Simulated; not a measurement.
# CH₃F: geometry optimisation

The task: find the minimum of CH₃F nearest to the start.

Program: an electronic-structure code. Level of theory: RKS B3LYP-D4/def2-TZVPD. These are calculated values, not measurements.

2 further runs of the same task are left out: 2 set aside as unsound or not needed.

## (1) Starting geometry

SMILES `CF`, 5 atoms, charge 0, spin multiplicity 1.

Atoms are counted from 1 here; the program's logs count them from 0.

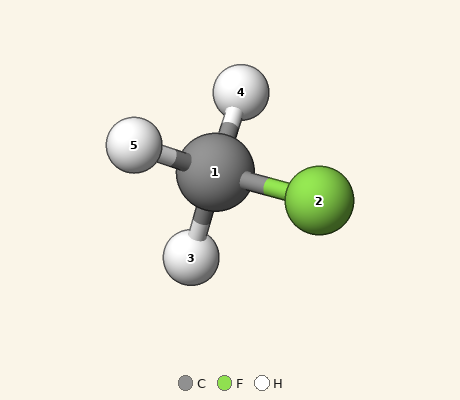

The starting geometry (carbon grey, fluorine green, hydrogen white); atoms are numbered from 1 in the order of the file.

Coordinates:

```xyz
5

C    -0.05410    0.03513    0.00834
F     1.10693   -0.71879   -0.17060
H    -0.93094   -0.63841   -0.05924
H    -0.10411    0.80706   -0.78456
H    -0.01778    0.51501    1.00607
```

## (2) Relaxation

input.yaml

```yaml
crystal:
  periodic: [false, false, false]
  atoms:
    - { symbol: C, position_ang: [-0.054101, 0.035127, 0.008338] }
    - { symbol: F, position_ang: [1.106927, -0.718792, -0.1706] }
    - { symbol: H, position_ang: [-0.930944, -0.638408, -0.059243] }
    - { symbol: H, position_ang: [-0.10411, 0.807058, -0.784563] }
    - { symbol: H, position_ang: [-0.017783, 0.515005, 1.006069] }
basis:
  gaussian: { orbitals: def2-TZVPD }
hamiltonian:
  xc: { name: B3LYP }
  dispersion: d4
output:
  forces: true
relax:
  f_tol: 0.003
  max_steps: 120
```

On the command line:

```sh
$ dft run input.yaml --threads 1 --pin off --max-ram 2560MiB --backend cpu --events-out ev --progress --plain --runs-dir out
```

Standard output, shortened:

```text
Warning: RAYON_NUM_THREADS=1 ignored (pool sized by the plan → 1); use --threads N
[...]
Functional definition: B3LYP
[...]
524 factors; their error is unknown
[...]
mean field -3804.37568809 eV, -139.8082278390 hartree, gradient 2.3e-5 eV, S^2 0.000000; 0 other end points of the search recorded, 0 dependent functions left out
[...]
reference -3804.37590890 eV, -139.8082359534 hartree; 9, 9 occupied and 95, 95 virtual orbitals, 524 factors
relax step   1: F+E_penalty+E_count = -3804.42144549 eV  Δ(F+E_penalty+E_count) = +0.000e0 eV  max|allowed force component| = 4.953e-1 eV/Å  Δτ_max = 0.0000 Å  (29 SCF iters, accepted)
[...]
relax step   4: F+E_penalty+E_count = -3804.43647306 eV  Δ(F+E_penalty+E_count) = +4.685e-7 eV  max|allowed force component| = 1.058e-2 eV/Å  Δτ_max = 0.0004 Å  (34 SCF iters, rejected (line search))
[...]
relax step   5: F+E_penalty+E_count = -3804.43647501 eV  Δ(F+E_penalty+E_count) = -1.487e-6 eV  max|allowed force component| = 1.749e-4 eV/Å  Δτ_max = 0.0002 Å  (34 SCF iters, accepted)
524 factors; their error is unknown
[...]
mean field -3804.39077311 eV, -139.8087822031 hartree, gradient 3.8e-6 eV, S^2 0.000000; 1 other end points of the search recorded, 0 dependent functions left out
[...]
reference -3804.39099225 eV, -139.8087902562 hartree; 9, 9 occupied and 95, 95 virtual orbitals, 524 factors
Total energy: -3804.43669415 eV, -139.8104697701 hartree
Atom 0 at    -0.056889     0.036937     0.008768 Å, force    -0.000028     0.000018     0.000004 eV/Å
Atom 1 at     1.100290    -0.714482    -0.169577 Å, force     0.000175    -0.000114    -0.000027 eV/Å
Atom 2 at    -0.919133    -0.627499    -0.058033 Å, force    -0.000030     0.000060     0.000011 eV/Å
Atom 3 at    -0.104658     0.796361    -0.772512 Å, force    -0.000057     0.000013     0.000035 eV/Å
Atom 4 at    -0.019621     0.508674     0.991356 Å, force    -0.000060     0.000022    -0.000024 eV/Å
Dipole moment:    -0.323102     0.209808     0.049796 e Å
```

Wall time 13 s (1 thread of Intel Xeon Platinum 8259CL at 2.50GHz (Skylake/Cascade Lake), shared host); peak memory 0.15 GiB.

Along the way:

```csv
step,energy from step 1 (eV),largest force component (eV/Å)
1,0.0000,0.4953
2,-0.0138,0.1438
3,-0.0150,0.0044
4,-0.0150,0.0106
5,-0.0150,0.0002
```

Close pairs (by a distance rule), those that changed most:

```
 bond  before (Å)  after (Å)  change (Å)
C1–H4       1.108      1.091      -0.017
C1–H3       1.108      1.091      -0.017
C1–H5       1.108      1.091      -0.017
C1–F2       1.396      1.391      -0.005
```

## (3) Summary of results

| quantity | value |
| --- | --- |
| energy gained | 0.0150 eV |
| root mean square move | 0.013 Å |
| dipole moment | 1.87 D |

Bond lengths: C1–F2 1.391 Å, C1–H3 1.091 Å, C1–H4 1.091 Å, C1–H5 1.091 Å. Angles: F2–C1–H3 108.7°, F2–C1–H4 108.7°, F2–C1–H5 108.7°, H3–C1–H4 110.2°, H3–C1–H5 110.2°, H4–C1–H5 110.2°. No frequencies were computed here.
